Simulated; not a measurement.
Molecular dynamics, with input and output: AlH₂ClF₂ (part 1 of 3)

AlH₂ClF₂, computed with RKS B3LYP-D4/def2-SVP.

It belongs to a series of runs on one base structure; here: dynamics from the highest image of the converged band. Figures and captions count atoms from 1; the log counts them from 0 in places.

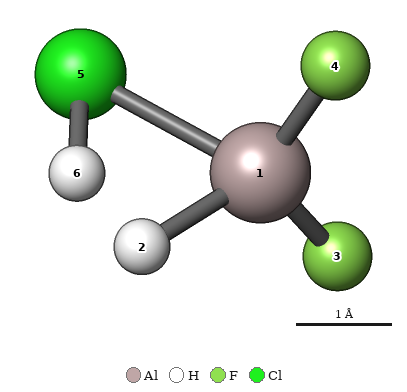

Fig. 1: The starting structure (ball-and-stick view, seen at a tilt; atoms are numbered from 1 in the order of the input). Sticks mark near contacts.

Input:
```yaml
crystal:
  periodic: [false, false, false]
  atoms:
    - { symbol: Al, position_ang: [0.010998, -0.164542, 0.058952] }
    - { symbol: H, position_ang: [0.016154, 0.121543, 1.680919] }
    - { symbol: F, position_ang: [1.438619, 0.139472, -0.724558] }
    - { symbol: F, position_ang: [-1.442673, 0.064219, -0.701915] }
    - { symbol: Cl, position_ang: [0.075965, -2.383294, 0.939354] }
    - { symbol: H, position_ang: [0.050037, -1.158198, 1.715248] }
basis:
  gaussian: { orbitals: def2-SVP }
hamiltonian:
  xc: b3lyp
  dispersion: d4
md:
  timestep: 0.5
  n_steps: 200
  ensemble: nve
  temperature: 300.0
  initial_velocities: maxwell_boltzmann
  seed: 6673
```

Machine: 1 thread of Arm Neoverse V2, 24 GiB of memory available, shared host.

Launch command:
```bash
dft run input.yaml --threads 1 --pin off --max-ram 2048MiB --backend cpu --events-out ev --progress --plain --runs-dir out
```

What the program printed:
```
Engine: dft, aarch64-unknown-linux-gnu
Functional definition: B3LYP
  parameter a0 = 0.2
  parameter ax = 0.72
  parameter ac = 0.81
  exchange = (1 - a0 - ax)*slater_x + ax*b88_x + a0*exact_x
  correlation = (1 - ac)*vwn_rpa_c + ac*lyp_c
722 factors; integrals over basis functions are off by at most 3.7e-4 eV
mean field evaluation 1: about -24576.4803 eV, gradient 5.0e1 eV
mean field evaluation 2: about -24568.0986 eV, gradient 9.0e1 eV
mean field evaluation 4: about -24580.3617 eV, gradient 6.9e-1 eV
mean field evaluation 8: about -24580.3725 eV, gradient 1.6e-2 eV
mean field -24580.37253976 eV, -903.3120296614 hartree, gradient 2.1e-5 eV, S^2 0.000000; 0 other end points of the search recorded, 0 dependent functions left out
the calculation of the forces begins
reference -24580.37276965 eV, -903.3120381097 hartree; 25, 25 occupied and 49, 49 virtual orbitals, 722 factors
md step     0: t =     0.00 fs  T =   300.0 K  F+E_penalty+E_count = -24580.54205718 eV  E_kin = 0.155112 eV  conserved = -24580.38694519 eV  (24 SCF iters)
these checks for a lower state are left out or cut short: starts, cluster_reference, orbital_swaps, neighbouring_geometries, increment
722 factors; integrals over basis functions are off by at most 3.7e-4 eV
mean field evaluation 16: about -24580.3619 eV, gradient 1.3e-3 eV
mean field -24580.37140696 eV, -903.3119880318 hartree, gradient 8.7e-6 eV, S^2 0.000000; 0 other end points of the search recorded, 0 dependent functions left out
the calculation of the forces begins
reference -24580.37163696 eV, -903.3119964841 hartree; 25, 25 occupied and 49, 49 virtual orbitals, 722 factors
md step     1: t =     0.50 fs  T =   298.0 K  F+E_penalty+E_count = -24580.54103817 eV  E_kin = 0.154097 eV  conserved = -24580.38694126 eV  (29 SCF iters)
[... from here on the SCF iterations and repeated set-up lines of each step are left out, up to the last step ...]
md step     2: t =     1.00 fs  T =   292.3 K  F+E_penalty+E_count = -24580.53804793 eV  E_kin = 0.151115 eV  conserved = -24580.38693288 eV  (29 SCF iters)
md step     3: t =     1.50 fs  T =   282.9 K  F+E_penalty+E_count = -24580.53321414 eV  E_kin = 0.146293 eV  conserved = -24580.38692071 eV  (29 SCF iters)
md step     4: t =     2.00 fs  T =   270.4 K  F+E_penalty+E_count = -24580.52672672 eV  E_kin = 0.139821 eV  conserved = -24580.38690528 eV  (29 SCF iters)
md step     5: t =     2.50 fs  T =   255.2 K  F+E_penalty+E_count = -24580.51882917 eV  E_kin = 0.131942 eV  conserved = -24580.38688710 eV  (29 SCF iters)
md step     6: t =     3.00 fs  T =   237.8 K  F+E_penalty+E_count = -24580.50980989 eV  E_kin = 0.122943 eV  conserved = -24580.38686651 eV  (24 SCF iters)
md step     7: t =     3.50 fs  T =   218.8 K  F+E_penalty+E_count = -24580.49999477 eV  E_kin = 0.113151 eV  conserved = -24580.38684427 eV  (24 SCF iters)
md step     8: t =     4.00 fs  T =   199.1 K  F+E_penalty+E_count = -24580.48973878 eV  E_kin = 0.102918 eV  conserved = -24580.38682058 eV  (24 SCF iters)
md step     9: t =     4.50 fs  T =   179.1 K  F+E_penalty+E_count = -24580.47941991 eV  E_kin = 0.092624 eV  conserved = -24580.38679606 eV  (24 SCF iters)
md step    10: t =     5.00 fs  T =   159.9 K  F+E_penalty+E_count = -24580.46943152 eV  E_kin = 0.082661 eV  conserved = -24580.38677093 eV  (24 SCF iters)
md step    11: t =     5.50 fs  T =   142.0 K  F+E_penalty+E_count = -24580.46017619 eV  E_kin = 0.073431 eV  conserved = -24580.38674568 eV  (24 SCF iters)
md step    12: t =     6.00 fs  T =   126.4 K  F+E_penalty+E_count = -24580.45205819 eV  E_kin = 0.065337 eV  conserved = -24580.38672081 eV  (24 SCF iters)
md step    13: t =     6.50 fs  T =   113.7 K  F+E_penalty+E_count = -24580.44547594 eV  E_kin = 0.058779 eV  conserved = -24580.38669696 eV  (24 SCF iters)
md step    14: t =     7.00 fs  T =   104.7 K  F+E_penalty+E_count = -24580.44081305 eV  E_kin = 0.054138 eV  conserved = -24580.38667467 eV  (23 SCF iters)
md step    15: t =     7.50 fs  T =   100.1 K  F+E_penalty+E_count = -24580.43842869 eV  E_kin = 0.051774 eV  conserved = -24580.38665486 eV  (23 SCF iters)
md step    16: t =     8.00 fs  T =   100.6 K  F+E_penalty+E_count = -24580.43864507 eV  E_kin = 0.052006 eV  conserved = -24580.38663864 eV  (23 SCF iters)
md step    17: t =     8.50 fs  T =   106.6 K  F+E_penalty+E_count = -24580.44173183 eV  E_kin = 0.055104 eV  conserved = -24580.38662757 eV  (29 SCF iters)
md step    18: t =     9.00 fs  T =   118.5 K  F+E_penalty+E_count = -24580.44788464 eV  E_kin = 0.061261 eV  conserved = -24580.38662387 eV  (26 SCF iters)
md step    19: t =     9.50 fs  T =   136.5 K  F+E_penalty+E_count = -24580.45719498 eV  E_kin = 0.070564 eV  conserved = -24580.38663082 eV  (29 SCF iters)
md step    20: t =    10.00 fs  T =   160.4 K  F+E_penalty+E_count = -24580.46960639 eV  E_kin = 0.082954 eV  conserved = -24580.38665282 eV  (28 SCF iters)
md step    21: t =    10.50 fs  T =   189.8 K  F+E_penalty+E_count = -24580.48485443 eV  E_kin = 0.098158 eV  conserved = -24580.38669642 eV  (28 SCF iters)
md step    22: t =    11.00 fs  T =   223.6 K  F+E_penalty+E_count = -24580.50238777 eV  E_kin = 0.115620 eV  conserved = -24580.38676796 eV  (29 SCF iters)
md step    23: t =    11.50 fs  T =   260.0 K  F+E_penalty+E_count = -24580.52129135 eV  E_kin = 0.134420 eV  conserved = -24580.38687145 eV  (29 SCF iters)
md step    24: t =    12.00 fs  T =   296.4 K  F+E_penalty+E_count = -24580.54025097 eV  E_kin = 0.153247 eV  conserved = -24580.38700441 eV  (28 SCF iters)
md step    25: t =    12.50 fs  T =   329.7 K  F+E_penalty+E_count = -24580.55762021 eV  E_kin = 0.170467 eV  conserved = -24580.38715300 eV  (28 SCF iters)
md step    26: t =    13.00 fs  T =   356.7 K  F+E_penalty+E_count = -24580.57168073 eV  E_kin = 0.184403 eV  conserved = -24580.38727811 eV  (28 SCF iters)
md step    27: t =    13.50 fs  T =   375.1 K  F+E_penalty+E_count = -24580.58126270 eV  E_kin = 0.193954 eV  conserved = -24580.38730834 eV  (28 SCF iters, 3 dispersion substeps)
md step    28: t =    14.00 fs  T =   386.0 K  F+E_penalty+E_count = -24580.58675378 eV  E_kin = 0.199582 eV  conserved = -24580.38717223 eV  (29 SCF iters, 3 dispersion substeps)
md step    29: t =    14.50 fs  T =   394.9 K  F+E_penalty+E_count = -24580.59106086 eV  E_kin = 0.204205 eV  conserved = -24580.38685617 eV  (28 SCF iters, 3 dispersion substeps)
md step    30: t =    15.00 fs  T =   412.2 K  F+E_penalty+E_count = -24580.59959279 eV  E_kin = 0.213115 eV  conserved = -24580.38647793 eV  (28 SCF iters, 3 dispersion substeps)
md step    31: t =    15.50 fs  T =   448.8 K  F+E_penalty+E_count = -24580.61833143 eV  E_kin = 0.232061 eV  conserved = -24580.38627046 eV  (28 SCF iters, 3 dispersion substeps)
md step    32: t =    16.00 fs  T =   510.6 K  F+E_penalty+E_count = -24580.65039170 eV  E_kin = 0.263977 eV  conserved = -24580.38641424 eV  (29 SCF iters, 3 dispersion substeps)
md step    33: t =    16.50 fs  T =   593.0 K  F+E_penalty+E_count = -24580.69347835 eV  E_kin = 0.306617 eV  conserved = -24580.38686161 eV  (29 SCF iters, 3 dispersion substeps)
md step    34: t =    17.00 fs  T =   683.3 K  F+E_penalty+E_count = -24580.74064496 eV  E_kin = 0.353279 eV  conserved = -24580.38736641 eV  (29 SCF iters, 3 dispersion substeps)
md step    35: t =    17.50 fs  T =   766.4 K  F+E_penalty+E_count = -24580.78392650 eV  E_kin = 0.396239 eV  conserved = -24580.38768736 eV  (29 SCF iters, 3 dispersion substeps)
md step    36: t =    18.00 fs  T =   832.2 K  F+E_penalty+E_count = -24580.81800921 eV  E_kin = 0.430276 eV  conserved = -24580.38773296 eV  (29 SCF iters, 3 dispersion substeps)
md step    37: t =    18.50 fs  T =   878.5 K  F+E_penalty+E_count = -24580.84179451 eV  E_kin = 0.454244 eV  conserved = -24580.38755015 eV  (26 SCF iters, 3 dispersion substeps)
md step    38: t =    19.00 fs  T =   910.3 K  F+E_penalty+E_count = -24580.85788417 eV  E_kin = 0.470642 eV  conserved = -24580.38724239 eV  (29 SCF iters, 3 dispersion substeps)
md step    39: t =    19.50 fs  T =   936.4 K  F+E_penalty+E_count = -24580.87107271 eV  E_kin = 0.484162 eV  conserved = -24580.38691112 eV  (29 SCF iters, 3 dispersion substeps)
md step    40: t =    20.00 fs  T =   967.0 K  F+E_penalty+E_count = -24580.88661580 eV  E_kin = 0.499984 eV  conserved = -24580.38663175 eV  (29 SCF iters, 3 dispersion substeps)
md step    41: t =    20.50 fs  T =  1010.2 K  F+E_penalty+E_count = -24580.90873350 eV  E_kin = 0.522289 eV  conserved = -24580.38644407 eV  (28 SCF iters, 3 dispersion substeps)
md step    42: t =    21.00 fs  T =  1070.6 K  F+E_penalty+E_count = -24580.93993201 eV  E_kin = 0.553565 eV  conserved = -24580.38636680 eV  (29 SCF iters, 3 dispersion substeps)
md step    43: t =    21.50 fs  T =  1150.1 K  F+E_penalty+E_count = -24580.98107456 eV  E_kin = 0.594647 eV  conserved = -24580.38642752 eV  (28 SCF iters, 3 dispersion substeps)
md step    44: t =    22.00 fs  T =  1247.0 K  F+E_penalty+E_count = -24581.03142092 eV  E_kin = 0.644737 eV  conserved = -24580.38668422 eV  (28 SCF iters, 3 dispersion substeps)
md step    45: t =    22.50 fs  T =  1354.9 K  F+E_penalty+E_count = -24581.08774561 eV  E_kin = 0.700521 eV  conserved = -24580.38722424 eV  (28 SCF iters, 3 dispersion substeps)
md step    46: t =    23.00 fs  T =  1459.2 K  F+E_penalty+E_count = -24581.14245025 eV  E_kin = 0.754443 eV  conserved = -24580.38800729 eV  (28 SCF iters, 3 dispersion substeps)
md step    47: t =    23.50 fs  T =  1539.0 K  F+E_penalty+E_count = -24581.18442190 eV  E_kin = 0.795725 eV  conserved = -24580.38869648 eV  (28 SCF iters, 3 dispersion substeps)
md step    48: t =    24.00 fs  T =  1578.8 K  F+E_penalty+E_count = -24581.20502152 eV  E_kin = 0.816327 eV  conserved = -24580.38869410 eV  (28 SCF iters, 3 dispersion substeps)
md step    49: t =    24.50 fs  T =  1584.6 K  F+E_penalty+E_count = -24581.20691071 eV  E_kin = 0.819325 eV  conserved = -24580.38758574 eV  (28 SCF iters, 3 dispersion substeps)
md step    50: t =    25.00 fs  T =  1591.3 K  F+E_penalty+E_count = -24581.20874547 eV  E_kin = 0.822744 eV  conserved = -24580.38600158 eV  (28 SCF iters, 3 dispersion substeps)
md step    51: t =    25.50 fs  T =  1642.2 K  F+E_penalty+E_count = -24581.23459875 eV  E_kin = 0.849069 eV  conserved = -24580.38553012 eV  (28 SCF iters, 3 dispersion substeps)
md step    52: t =    26.00 fs  T =  1749.4 K  F+E_penalty+E_count = -24581.29130875 eV  E_kin = 0.904515 eV  conserved = -24580.38679403 eV  (29 SCF iters, 3 dispersion substeps)
md step    53: t =    26.50 fs  T =  1879.1 K  F+E_penalty+E_count = -24581.36005481 eV  E_kin = 0.971549 eV  conserved = -24580.38850615 eV  (29 SCF iters, 3 dispersion substeps)
md step    54: t =    27.00 fs  T =  1982.6 K  F+E_penalty+E_count = -24581.41433320 eV  E_kin = 1.025081 eV  conserved = -24580.38925214 eV  (29 SCF iters, 3 dispersion substeps)
md step    55: t =    27.50 fs  T =  2035.1 K  F+E_penalty+E_count = -24581.44107009 eV  E_kin = 1.052207 eV  conserved = -24580.38886303 eV  (28 SCF iters, 3 dispersion substeps)
md step    56: t =    28.00 fs  T =  2044.3 K  F+E_penalty+E_count = -24581.44495849 eV  E_kin = 1.057005 eV  conserved = -24580.38795378 eV  (26 SCF iters, 3 dispersion substeps)
md step    57: t =    28.50 fs  T =  2036.4 K  F+E_penalty+E_count = -24581.44006909 eV  E_kin = 1.052904 eV  conserved = -24580.38716544 eV  (29 SCF iters, 3 dispersion substeps)
md step    58: t =    29.00 fs  T =  2033.7 K  F+E_penalty+E_count = -24581.43821794 eV  E_kin = 1.051504 eV  conserved = -24580.38671354 eV  (29 SCF iters, 3 dispersion substeps)
md step    59: t =    29.50 fs  T =  2046.8 K  F+E_penalty+E_count = -24581.44475445 eV  E_kin = 1.058275 eV  conserved = -24580.38647967 eV  (28 SCF iters, 3 dispersion substeps)
md step    60: t =    30.00 fs  T =  2080.8 K  F+E_penalty+E_count = -24581.46233740 eV  E_kin = 1.075836 eV  conserved = -24580.38650102 eV  (28 SCF iters, 3 dispersion substeps)
md step    61: t =    30.50 fs  T =  2135.5 K  F+E_penalty+E_count = -24581.49091175 eV  E_kin = 1.104128 eV  conserved = -24580.38678401 eV  (28 SCF iters, 3 dispersion substeps)
md step    62: t =    31.00 fs  T =  2205.4 K  F+E_penalty+E_count = -24581.52767181 eV  E_kin = 1.140279 eV  conserved = -24580.38739275 eV  (28 SCF iters, 3 dispersion substeps)
md step    63: t =    31.50 fs  T =  2275.0 K  F+E_penalty+E_count = -24581.56467356 eV  E_kin = 1.176248 eV  conserved = -24580.38842513 eV  (28 SCF iters, 3 dispersion substeps)
md step    64: t =    32.00 fs  T =  2314.6 K  F+E_penalty+E_count = -24581.58613992 eV  E_kin = 1.196748 eV  conserved = -24580.38939185 eV  (28 SCF iters, 3 dispersion substeps)
md step    65: t =    32.50 fs  T =  2299.1 K  F+E_penalty+E_count = -24581.57811598 eV  E_kin = 1.188714 eV  conserved = -24580.38940188 eV  (28 SCF iters, 3 dispersion substeps)
md step    66: t =    33.00 fs  T =  2233.6 K  F+E_penalty+E_count = -24581.54273562 eV  E_kin = 1.154852 eV  conserved = -24580.38788405 eV  (27 SCF iters, 3 dispersion substeps)
md step    67: t =    33.50 fs  T =  2163.8 K  F+E_penalty+E_count = -24581.50459800 eV  E_kin = 1.118791 eV  conserved = -24580.38580747 eV  (28 SCF iters, 3 dispersion substeps)
md step    68: t =    34.00 fs  T =  2145.5 K  F+E_penalty+E_count = -24581.49470488 eV  E_kin = 1.109323 eV  conserved = -24580.38538160 eV  (28 SCF iters, 3 dispersion substeps)
md step    69: t =    34.50 fs  T =  2189.6 K  F+E_penalty+E_count = -24581.51925345 eV  E_kin = 1.132125 eV  conserved = -24580.38712797 eV  (29 SCF iters, 3 dispersion substeps)
md step    70: t =    35.00 fs  T =  2250.4 K  F+E_penalty+E_count = -24581.55259056 eV  E_kin = 1.163536 eV  conserved = -24580.38905435 eV  (28 SCF iters, 3 dispersion substeps)
md step    71: t =    35.50 fs  T =  2273.1 K  F+E_penalty+E_count = -24581.56480983 eV  E_kin = 1.175262 eV  conserved = -24580.38954767 eV  (28 SCF iters, 3 dispersion substeps)
md step    72: t =    36.00 fs  T =  2238.7 K  F+E_penalty+E_count = -24581.54625912 eV  E_kin = 1.157494 eV  conserved = -24580.38876531 eV  (28 SCF iters, 3 dispersion substeps)
md step    73: t =    36.50 fs  T =  2166.1 K  F+E_penalty+E_count = -24581.50755357 eV  E_kin = 1.119950 eV  conserved = -24580.38760392 eV  (28 SCF iters, 3 dispersion substeps)
md step    74: t =    37.00 fs  T =  2088.2 K  F+E_penalty+E_count = -24581.46643526 eV  E_kin = 1.079696 eV  conserved = -24580.38673913 eV  (29 SCF iters, 3 dispersion substeps)
md step    75: t =    37.50 fs  T =  2029.3 K  F+E_penalty+E_count = -24581.43552722 eV  E_kin = 1.049246 eV  conserved = -24580.38628106 eV  (25 SCF iters, 3 dispersion substeps)
md step    76: t =    38.00 fs  T =  2000.7 K  F+E_penalty+E_count = -24581.42062153 eV  E_kin = 1.034465 eV  conserved = -24580.38615648 eV  (28 SCF iters, 3 dispersion substeps)
md step    77: t =    38.50 fs  T =  2005.7 K  F+E_penalty+E_count = -24581.42340607 eV  E_kin = 1.037027 eV  conserved = -24580.38637872 eV  (28 SCF iters, 3 dispersion substeps)
md step    78: t =    39.00 fs  T =  2039.5 K  F+E_penalty+E_count = -24581.44148153 eV  E_kin = 1.054491 eV  conserved = -24580.38699041 eV  (28 SCF iters, 3 dispersion substeps)
md step    79: t =    39.50 fs  T =  2086.0 K  F+E_penalty+E_count = -24581.46659299 eV  E_kin = 1.078536 eV  conserved = -24580.38805738 eV  (28 SCF iters, 3 dispersion substeps)
md step    80: t =    40.00 fs  T =  2114.5 K  F+E_penalty+E_count = -24581.48245342 eV  E_kin = 1.093295 eV  conserved = -24580.38915863 eV  (29 SCF iters, 3 dispersion substeps)
md step    81: t =    40.50 fs  T =  2095.6 K  F+E_penalty+E_count = -24581.47288936 eV  E_kin = 1.083499 eV  conserved = -24580.38939033 eV  (29 SCF iters, 3 dispersion substeps)
md step    82: t =    41.00 fs  T =  2028.0 K  F+E_penalty+E_count = -24581.43659197 eV  E_kin = 1.048581 eV  conserved = -24580.38801062 eV  (29 SCF iters, 3 dispersion substeps)
md step    83: t =    41.50 fs  T =  1954.5 K  F+E_penalty+E_count = -24581.39631226 eV  E_kin = 1.010550 eV  conserved = -24580.38576204 eV  (29 SCF iters, 3 dispersion substeps)
md step    84: t =    42.00 fs  T =  1935.5 K  F+E_penalty+E_count = -24581.38571794 eV  E_kin = 1.000728 eV  conserved = -24580.38499027 eV  (30 SCF iters, 3 dispersion substeps)
md step    85: t =    42.50 fs  T =  1990.8 K  F+E_penalty+E_count = -24581.41596415 eV  E_kin = 1.029310 eV  conserved = -24580.38665403 eV  (31 SCF iters, 3 dispersion substeps)
md step    86: t =    43.00 fs  T =  2077.0 K  F+E_penalty+E_count = -24581.46271646 eV  E_kin = 1.073911 eV  conserved = -24580.38880514 eV  (30 SCF iters, 3 dispersion substeps)
md step    87: t =    43.50 fs  T =  2134.0 K  F+E_penalty+E_count = -24581.49289067 eV  E_kin = 1.103362 eV  conserved = -24580.38952862 eV  (29 SCF iters, 3 dispersion substeps)
md step    88: t =    44.00 fs  T =  2135.9 K  F+E_penalty+E_count = -24581.49317945 eV  E_kin = 1.104348 eV  conserved = -24580.38883184 eV  (29 SCF iters, 3 dispersion substeps)
md step    89: t =    44.50 fs  T =  2098.1 K  F+E_penalty+E_count = -24581.47243635 eV  E_kin = 1.084791 eV  conserved = -24580.38764572 eV  (29 SCF iters, 3 dispersion substeps)
```

The B3LYP-D4/def2-SVP dynamics run behind this (6 atoms in its input) took 6.3 min on one thread of Arm Neoverse V2. The machine was shared, and the program was a development build.
